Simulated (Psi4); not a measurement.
Excited-state calculation of SiH₂Cl

SiH₂Cl, multiplicity 2, SMILES [SiH2]Cl, computed with TDA (CAM-B3LYP)/6-31+G*, UKS (Psi4 1.11).

The geometry was optimised with CAM-B3LYP/6-31+G*.

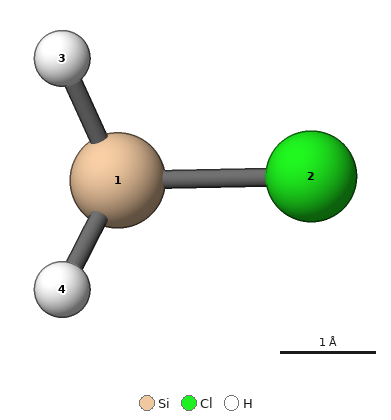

The structure (ball-and-stick view, seen on its broad side; atoms are numbered from 1 in the order of the input). Bond lengths as drawn: Cl–Si 2.07 Å and H–Si 1.48 Å.

Input file (calc.py)
```python
import psi4

psi4.set_memory('1600 MB')
psi4.set_num_threads(1)
psi4.set_output_file('output.dat', False)

geom = psi4.geometry("""
0 2
Si    -0.58382144     0.46265031     0.23400668
Cl     3.05658287    -0.11266925     1.54889323
H     -2.01438947    -1.93304243     0.52755295
H     -0.43557431     1.22359011    -2.46247755
units bohr
symmetry c1
""")

psi4.set_options(dict(basis='6-31+G*', reference='uks', save_jk=True))

from psi4.driver.procrouting.response.scf_response import tdscf_excitations
energy_value, wavefunction = psi4.energy('cam-b3lyp', return_wfn=True)
states = tdscf_excitations(wavefunction, states=6, tda=True)
for k, s in enumerate(states, 1):
    print(f"root {k}: {s['EXCITATION ENERGY'] * 27.211386:.4f} eV  f = {s['OSCILLATOR STRENGTH (LEN)']:.4f}  {s['SYMMETRY']}")
print(f'total energy {energy_value:.8f} hartree = {energy_value * 27.211386:.5f} eV')
for k, v in sorted(psi4.core.scalar_variables().items()):
    print(f'{k:45s} {v:18.10f}')
```

Hardware: 1 thread of Intel Xeon (Sapphire Rapids), 192 GiB of memory available, shared host.

Launch command:
```bash
python calc.py
```

Output
```
Psi4 1.11 release

   => Loading Basis Set <=

    Name: 6-31+G*
    Role: ORBITAL
    Keyword: BASIS

         ---------------------------------------------------------
                                   SCF
                              UKS Reference
                        1 Threads,   1525 MiB Core
         ---------------------------------------------------------

  ==> Geometry <==

    Molecular point group: c1
    Full point group: C1

    Geometry (in Bohr), charge = 0, multiplicity = 2:

       Center              X                  Y                   Z               Mass
    ------------   -----------------  -----------------  -----------------  -----------------
         SI          -1.939741910106     0.335057435066    -0.670526087796    27.976926534650
         CL           1.700662399894    -0.240262124934     0.644360462204    34.968852682000
         H           -3.370309940106    -2.060635304934    -0.376979817796     1.007825032230
         H           -1.791494780106     1.095997235066    -3.367010317796     1.007825032230

  Running in c1 symmetry.

  Rotational constants: A =      4.31504  B =      0.23188  C =      0.22527 [cm^-1]
  Rotational constants: A = 129361.69164  B =   6951.45636  C =   6753.40740 [MHz]
  Nuclear repulsion =   77.217049281719795

  Charge       = 0
  Multiplicity = 2
  Electrons    = 33
  Nalpha       = 17
  Nbeta        = 16

  ==> Algorithm <==

  SCF Algorithm Type is DF.
  DIIS enabled.
  MOM disabled.
  Fractional occupation disabled.
  Guess Type is SAD.
  Energy threshold   = 1.00e-06
  Density threshold  = 1.00e-06
  Integral threshold = 1.00e-12

  ==> Primary Basis <==

  Basis Set: 6-31+G*
    Blend: 6-31+G*
    Number of shells: 24
    Number of basis functions: 50
    Number of Cartesian functions: 50
    Spherical Harmonics?: false
    Max angular momentum: 2

  ==> DFT Potential <==

   => LibXC <=

    Version 7.1.2

   => Composite Functional: CAM-B3LYP <=

    CAM-B3LYP Hyb-GGA Exchange-Correlation Functional

    Deriv               =              1
    GGA                 =           TRUE
    Meta                =          FALSE

    Exchange Hybrid     =           TRUE
    MP2 Hybrid          =          FALSE

   => Exchange Functionals <=

    0.3500         Becke 88 [omega = 0.3300]
    0.4600   Short-range recipe for B88 functional - erf [omega = 0.3300]

   => Exact (HF) Exchange <=

    0.4600            HF,LR [omega = 0.3300]
    0.1900               HF

   => Correlation Functionals <=

    0.1900   Vosko, Wilk & Nusair (VWN5)
    0.8100   Lee, Yang & Parr

   => LibXC Density Thresholds  <==

    XC_HYB_GGA_XC_CAM_B3LYP:  1.00E-14

   => Molecular Quadrature <=

    Radial Scheme          =       TREUTLER
    Pruning Scheme         =           NONE
    Nuclear Scheme         =       TREUTLER

    Blocking Scheme        =         OCTREE
    BS radius alpha        =              1
    Pruning alpha          =              1
    Radial Points          =             75
    Spherical Points       =            302
    Total Points           =          88160
    Total Blocks           =            714
    Max Points             =            253
    Max Functions          =             50
    Weights Tolerance      =       1.00E-15

   => Loading Basis Set <=

    Name: (6-31+G* AUX)
    Role: JKFIT
    Keyword: DF_BASIS_SCF

  ==> Integral Setup <==

  DFHelper Memory: AOs need 0.021 GiB; user supplied 1.006 GiB.
  SCF_SUBTYPE=INCORE selected. In-core MEM_DF algorithm will be used.
  Using in-core AOs.

  ==> MemDFJK: Density-Fitted J/K Matrices <==

    J tasked:                   Yes
    K tasked:                   Yes
    wK tasked:                  Yes
    Omega:                3.300E-01
    Memory [MiB]:              1030
    Algorithm:                 Core
    Schwarz Cutoff:           1E-12
    Mask sparsity (%):       0.4000
    Fitting Condition:        1E-10

   => Auxiliary Basis Set <=

  Basis Set: (6-31+G* AUX)
    Blend: HEAVY-AUG-CC-PVDZ-JKFIT
    Number of shells: 98
    Number of basis functions: 350
    Number of Cartesian functions: 350
    Spherical Harmonics?: false
    Max angular momentum: 3

  Cached 100.0% of DFT collocation blocks in 0.112 [GiB].

  Minimum eigenvalue in the overlap matrix is 4.9261945795E-03.
  Reciprocal condition number of the overlap matrix is 7.8267589669E-04.
    Using symmetric orthogonalization.

  ==> Pre-Iterations <==

  SCF Guess: Superposition of Atomic Densities via on-the-fly atomic UHF (no occupation information).

   -------------------------
    Irrep   Nso     Nmo
   -------------------------
     A         50      50
   -------------------------
    Total      50      50
   -------------------------

  ==> Iterations <==

                           Total Energy        Delta E     RMS |[F,P]|

   @DF-UKS iter SAD:  -750.50544917758725   -7.50505e+02   0.00000e+00
   @DF-UKS iter   1:  -750.84496751173572   -3.39518e-01   3.39081e-03 DIIS/ADIIS
   @DF-UKS iter   2:  -750.85698330314858   -1.20158e-02   2.04694e-03 DIIS/ADIIS
   @DF-UKS iter   3:  -750.86242983318937   -5.44653e-03   3.57083e-04 DIIS/ADIIS
   @DF-UKS iter   4:  -750.86266091441905   -2.31081e-04   8.58405e-05 DIIS
   @DF-UKS iter   5:  -750.86268813632205   -2.72219e-05   3.07185e-05 DIIS
   @DF-UKS iter   6:  -750.86269119743463   -3.06111e-06   8.17116e-06 DIIS
   @DF-UKS iter   7:  -750.86269173511369   -5.37679e-07   1.83508e-06 DIIS
   @DF-UKS iter   8:  -750.86269175518441   -2.00707e-08   4.04020e-07 DIIS
  Energy and wave function converged.

  ==> Post-Iterations <==

   Electrons on quadrature grid:
      Nalpha   =   16.9999998157 ; deviation = -1.843e-07
      Nbeta    =   16.0000005457 ; deviation = 5.457e-07
      Ntotal   =   33.0000003614 ; deviation = 3.614e-07

   @Spin Contamination Metric:   1.320313754E-03
   @S^2 Expected:                7.500000000E-01
   @S^2 Observed:                7.513203138E-01
   @S   Expected:                5.000000000E-01
   @S   Observed:                5.000000000E-01

    Orbital Energies [Eh]
    ---------------------

    Alpha Occupied:

       1A   -101.619566     2A    -66.260221     3A     -9.538135
       4A     -7.300682     5A     -7.295105     6A     -7.293915
       7A     -5.408968     8A     -3.770750     9A     -3.768095
      10A     -3.764929    11A     -0.918001    12A     -0.625781
      13A     -0.464370    14A     -0.462180    15A     -0.418443
      16A     -0.386637    17A     -0.290287

    Alpha Virtual:

      18A      0.010148    19A      0.027543    20A      0.058904
      21A      0.063804    22A      0.093971    23A      0.099969
      24A      0.100259    25A      0.127878    26A      0.128599
      27A      0.147364    28A      0.176040    29A      0.362319
      30A      0.370497    31A      0.378691    32A      0.389674
      33A      0.560057    34A      0.561446    35A      0.600575
      36A      0.691635    37A      0.702639    38A      0.703680
      39A      0.707763    40A      0.763791    41A      0.774572
      42A      0.929860    43A      0.931948    44A      1.002613
      45A      1.009640    46A      1.074273    47A      1.191688
      48A      1.349032    49A      2.949560    50A      4.364027

    Beta Occupied:

       1A   -101.618821     2A    -66.256939     3A     -9.537404
       4A     -7.299709     5A     -7.293482     6A     -7.293326
       7A     -5.404743     8A     -3.766094     9A     -3.762489
      10A     -3.760420    11A     -0.913145    12A     -0.603327
      13A     -0.455766    14A     -0.454247    15A     -0.403644
      16A     -0.382692

    Beta Virtual:

      17A     -0.077645    18A      0.015633    19A      0.027780
      20A      0.057657    21A      0.068051    22A      0.095706
      23A      0.107656    24A      0.121598    25A      0.128036
      26A      0.129186    27A      0.155333    28A      0.175897
      29A      0.366648    30A      0.373497    31A      0.391356
      32A      0.409616    33A      0.577003    34A      0.586495
      35A      0.605616    36A      0.704231    37A      0.705586
      38A      0.728052    39A      0.729312    40A      0.768142
      41A      0.781024    42A      0.934969    43A      0.936648
      44A      1.012701    45A      1.012736    46A      1.086269
      47A      1.203619    48A      1.354960    49A      2.961469
      50A      4.366057

    Final Occupation by Irrep:
              A
    DOCC [    16 ]
    SOCC [     1 ]
    NA   [    17 ]
    NB   [    16 ]

  @DF-UKS Final Energy:  -750.86269175518441

   => Energetics <=

    Nuclear Repulsion Energy =             77.2170492817197953
    One-Electron Energy =               -1191.0796210065730065
    Two-Electron Energy =                 401.0156632321067036
    DFT Exchange-Correlation Energy =     -38.0157832624377860
    Empirical Dispersion Energy =           0.0000000000000000
    VV10 Nonlocal Energy =                  0.0000000000000000
    Total Energy =                       -750.8626917551844144

  UHF NO Occupations:
  HONO-2 :   15  A 1.9999047
  HONO-1 :   16  A 1.9994988
  HONO-0 :   17  A 1.0000000
  LUNO+0 :   18  A 0.0005012
  LUNO+1 :   19  A 0.0000953
  LUNO+2 :   20  A 0.0000262
  LUNO+3 :   21  A 0.0000216

Computation Completed

Properties will be evaluated at   0.000000,   0.000000,   0.000000 [a0]

Properties computed using the SCF density matrix

 Multipole Moments:

 ------------------------------------------------------------------------------------
     Multipole            Electronic (a.u.)      Nuclear  (a.u.)        Total (a.u.)
 ------------------------------------------------------------------------------------

 L = 1.  Multiply by 2.5417464519 to convert [e a0] to [Debye]
 Dipole X            :          2.7669731           -3.4069307           -0.6399576
 Dipole Y            :          0.4550738           -0.3582901            0.0967837
 Dipole Z            :          1.9414799           -2.1772275           -0.2357476
 Magnitude           :                                                    0.6888321

 ------------------------------------------------------------------------------------

	total time  =          3 seconds =       0.05 minutes

******************************************************************************************
**********                               WARNING                                **********
**********       The names of excited state variables changed between 1.5       **********
**********     and 1.6. For a quick solution, remove the symmetry specifier     **********
**********   from the variable name. For full details, see 'Notes on Psivars'   **********
**********                        in the documentation.                         **********
******************************************************************************************

         ---------------------------------------------------------
                         TDSCF excitation energies
         ---------------------------------------------------------

  ==> Options <==

     Residual threshold  : 1.0000e-04
     Initial guess       : denominators
     Reference           : UHF
     Solver type         : TDA (Davidson)

  ==> Requested Excitations <==

      6 singlet states with A symmetry

  ==> Seeking the lowest 6 singlet states with A symmetry

                         Generalized Davidson Solver

  ==> Options <==

    Max number of iterations        = 60
    Eigenvector tolerance           = 1.0000e-04
    Max number of expansion vectors = 1200

  => Iterations <=
                           Max[D[value]]     Max[|R|]   # vectors
  DavidsonSolver iter   1:   2.43389e-01  6.41010e-02     24
  DavidsonSolver iter   2:   8.38395e-03  2.21328e-02     30
  DavidsonSolver iter   3:   8.51383e-04  7.43744e-03     36
  DavidsonSolver iter   4:   1.03139e-04  2.63740e-03     42
  DavidsonSolver iter   5:   5.67713e-06  6.82376e-04     48
  DavidsonSolver iter   6:   2.95254e-07  1.55888e-04     52
  DavidsonSolver iter   7:   1.36228e-08  8.25897e-05     53      Converged

******************************************************************************************
**********                               WARNING                                **********
**********  Length-gauge rotatory strengths are **NOT** gauge-origin invariant  **********
******************************************************************************************

                                    Excitation Energy         Total Energy        Oscillator Strength             Rotatory Strength
     #   Sym: GS->ES (Trans)        au              eV              au          au (length)    au (velocity)    au (length)    au (velocity)
    ---- -------------------- --------------- --------------- --------------- --------------- --------------- --------------- ---------------
     1        A->A (1 A)       0.16434         4.47194        -750.69835       0.0259          0.0249         -0.0000         -0.0000
     2        A->A (1 A)       0.16507         4.49165        -750.69763       0.0033          0.0012          0.0000          0.0000
     3        A->A (1 A)       0.19675         5.35374        -750.66595       0.0465          0.0116         -0.0000         -0.0000
     4        A->A (1 A)       0.20348         5.53699        -750.65921       0.0473          0.0573          0.0000         -0.0000
     5        A->A (1 A)       0.22432         6.10414        -750.63837       0.0029          0.0009         -0.0000         -0.0000
     6        A->A (1 A)       0.23407         6.36934        -750.62862       0.0181          0.0091          0.0000          0.0000

Contributing excitations
Only contributions with abs(coeff) > 1.00e-01 will be printed:

Excited State    1 (1 A):   0.16434 au   277.25 nm f = 0.0259
Alpha orbitals:
  Sums of squares: Xssq =  9.908887e-01
     17a (a) ->  18a (a)   -0.948868 (90.035%)
     17a (a) ->  23a (a)   -0.276989 ( 7.672%)
Beta orbitals:
  Sums of squares: Xssq =  9.111320e-03

Excited State    2 (1 A):   0.16507 au   276.03 nm f = 0.0033
Alpha orbitals:
  Sums of squares: Xssq =  5.445538e-03
Beta orbitals:
  Sums of squares: Xssq =  9.945545e-01
     14a (b) ->  17a (b)    0.137123 ( 1.880%)
     16a (b) ->  17a (b)    0.979749 (95.991%)

Excited State    3 (1 A):   0.19675 au   231.58 nm f = 0.0465
Alpha orbitals:
  Sums of squares: Xssq =  4.044431e-02
     17a (a) ->  19a (a)    0.118393 ( 1.402%)
Beta orbitals:
  Sums of squares: Xssq =  9.595557e-01
     15a (b) ->  17a (b)   -0.961748 (92.496%)

Excited State    4 (1 A):   0.20348 au   223.92 nm f = 0.0473
Alpha orbitals:
  Sums of squares: Xssq =  9.818731e-01
     17a (a) ->  19a (a)   -0.958575 (91.887%)
     17a (a) ->  22a (a)   -0.175593 ( 3.083%)
     17a (a) ->  27a (a)   -0.101898 ( 1.038%)
Beta orbitals:
  Sums of squares: Xssq =  1.812692e-02
     15a (b) ->  17a (b)   -0.123538 ( 1.526%)

Excited State    5 (1 A):   0.22432 au   203.11 nm f = 0.0029
Alpha orbitals:
  Sums of squares: Xssq =  2.585848e-02
Beta orbitals:
  Sums of squares: Xssq =  9.741415e-01
     14a (b) ->  17a (b)    0.955013 (91.205%)
     16a (b) ->  17a (b)   -0.129516 ( 1.677%)
     16a (b) ->  18a (b)   -0.156906 ( 2.462%)

Excited State    6 (1 A):   0.23407 au   194.66 nm f = 0.0181
Alpha orbitals:
  Sums of squares: Xssq =  2.396624e-02
Beta orbitals:
  Sums of squares: Xssq =  9.760338e-01
     13a (b) ->  17a (b)   -0.974126 (94.892%)

******************************************************************************************
**********                               WARNING                                **********
**********       The names of excited state variables changed between 1.5       **********
**********     and 1.6. For a quick solution, remove the symmetry specifier     **********
**********   from the variable name. For full details, see 'Notes on Psivars'   **********
**********                        in the documentation.                         **********
******************************************************************************************
```

Standard output
```
root 1: 4.4719 eV  f = 0.0259  A
root 2: 4.4917 eV  f = 0.0033  A
root 3: 5.3537 eV  f = 0.0465  A
root 4: 5.5370 eV  f = 0.0473  A
root 5: 6.1041 eV  f = 0.0029  A
root 6: 6.3693 eV  f = 0.0181  A
total energy -750.86269176 hartree = -20432.01454 eV
CURRENT ENERGY                                   -750.8626917552
CURRENT REFERENCE ENERGY                         -750.8626917552
DD SOLVATION ENERGY                                 0.0000000000
DFT FUNCTIONAL TOTAL ENERGY                      -750.8626917552
DFT TOTAL ENERGY                                 -750.8626917552
DFT VV10 ENERGY                                     0.0000000000
DFT XC ENERGY                                     -38.0157832624
GRID ELECTRONS ALPHA                               16.9999998157
GRID ELECTRONS BETA                                16.0000005457
GRID ELECTRONS TOTAL                               33.0000003614
NUCLEAR REPULSION ENERGY                           77.2170492817
ONE-ELECTRON ENERGY                             -1191.0796210066
PCM POLARIZATION ENERGY                             0.0000000000
PE ENERGY                                           0.0000000000
SCF ITERATION ENERGY                             -750.8626917552
SCF ITERATIONS                                      8.0000000000
SCF TOTAL ENERGY                                 -750.8626917552
TWO-ELECTRON ENERGY                               401.0156632321
XC GRID RADIAL POINTS                              75.0000000000
XC GRID SPHERICAL POINTS                          302.0000000000
XC GRID TOTAL POINTS                            88160.0000000000
```

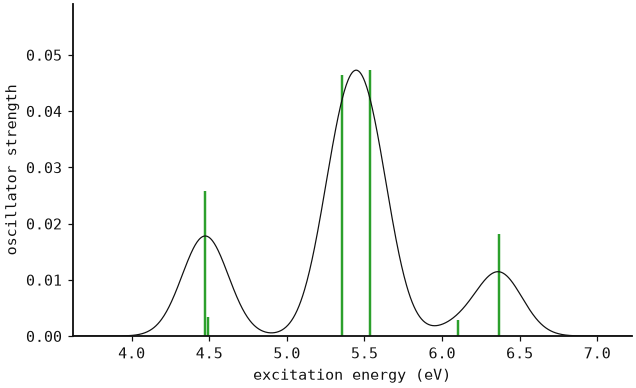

Computed excitations as sticks (degenerate states added up, dark ones marked on the axis), with a Gaussian envelope of 0.35 eV full width at half maximum, scaled to the tallest. Of the 6 states the lowest lies at 4.47 eV (f = 0.026); the strongest line is at 5.54 eV, or 224 nm (f = 0.047).

Summary

```csv
quantity,value
outcome,converged
total energy,−750.862692 hartree
basis functions,50
⟨S²⟩,0.751
dipole moment,1.75 D
lowest excitation,4.47 eV
wall time,15 s
peak memory,0.34 GiB
```
